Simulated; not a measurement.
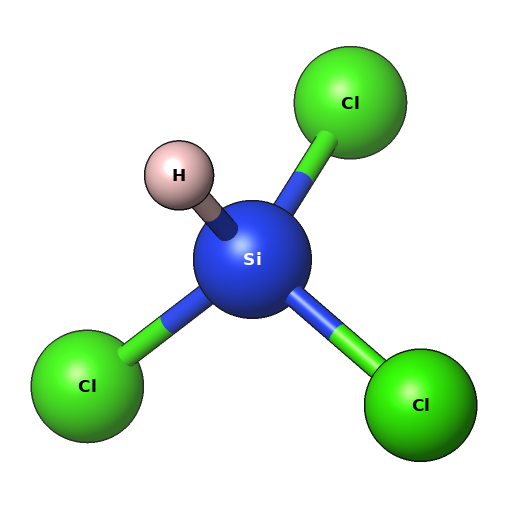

**Which formula does it have?**

Cl3HSi, 5 atoms: 3 chlorine, 1 hydrogen and 1 silicon.

**How many sets of symmetry-equivalent atoms are there?**

3: 1 Si, 1 H, 3 Cl.

**Which point group does it belong to?**

C3v.

More results for the same structure follow; atom numbers are the same in all pictures, views and colours differ. The computed structure is the end point of a PBE0-D4/def2-TZVP optimisation.

### Dipole moment

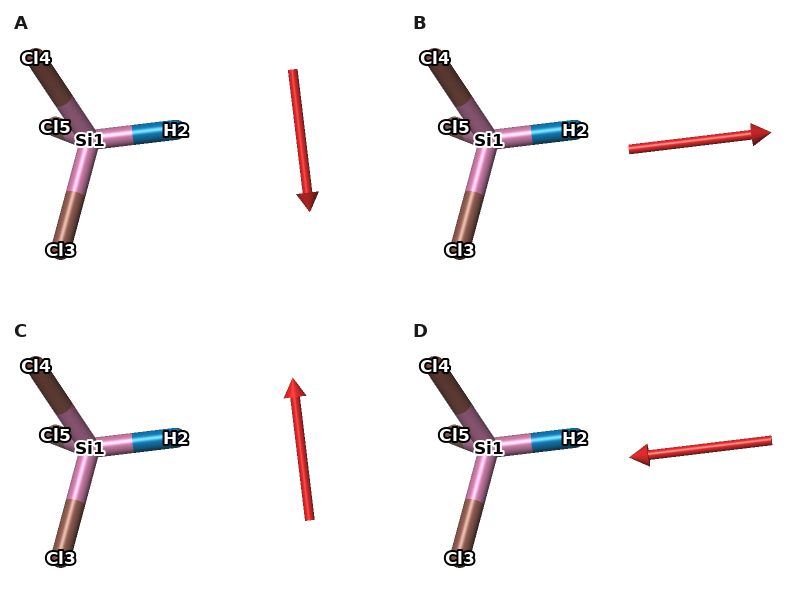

The same molecule four times, each with an arrow. Level of theory: RKS PBE0-D4/def2-TZVP.

**Which arrow points along the dipole moment, from the negative to the positive end?**

B. The dipole moment is 0.78 D; it points from the side of Cl3, Cl4, Cl5 to the side of H2 (the outermost atoms at the two ends).

### Electronic properties

Properties computed with RKS PBE0-D4/def2-TZVPP.

**Give the LUMO energy (Kohn–Sham orbital) at this level.**

−0.06 eV.

**Estimate the HOMO energy (Kohn–Sham orbital).**

−9.39 eV.

### Vibrations

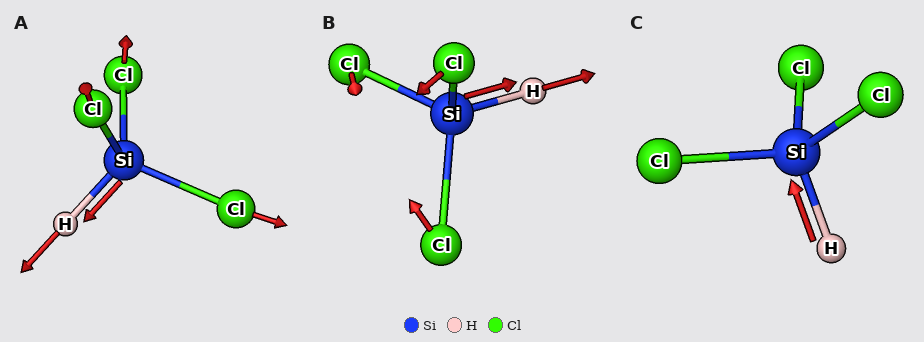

3 normal modes of one molecule or complex, as arrows. Harmonic vibrations computed with RKS PBE0-D4/def2-TZVP at a stationary point of the same level.

**Match the panels to the wavenumbers 250 cm⁻¹, 495 cm⁻¹, 2301 cm⁻¹.**

A: 495 cm⁻¹
B: 250 cm⁻¹, angle bending
C: 2301 cm⁻¹, Si–H stretching

Wall time of the runs with 5 atoms in the input: PBE0-D4/def2-TZVPP, 1.8 s; PBE0-D4/def2-TZVP relaxation, 9 s; PBE0-D4/def2-TZVP vibrational analysis, 44 s. They ran on 4 threads (processor not recorded). This isn't a like-for-like benchmark. The program was a development build.
